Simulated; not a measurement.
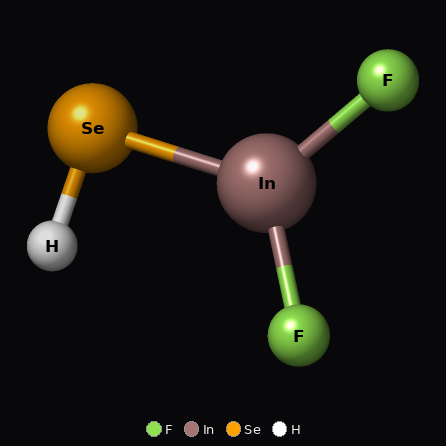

Charge +1, doublet. Geometry: the geometry of the neutral molecule. Level of theory: UKS ωB97M-V/def2-TZVPP, core potentials on In.

Predict the main results.

The species is F₂HInSe⁺.
- ⟨S²⟩ of the determinant: 0.753

Cost: the wB97M-V/def2-TZVPP run behind this (5 atoms in its input) needed 18 s of wall time on 2 threads of AMD EPYC 7R13. The host was shared, so the time is rough. The program was a development build.
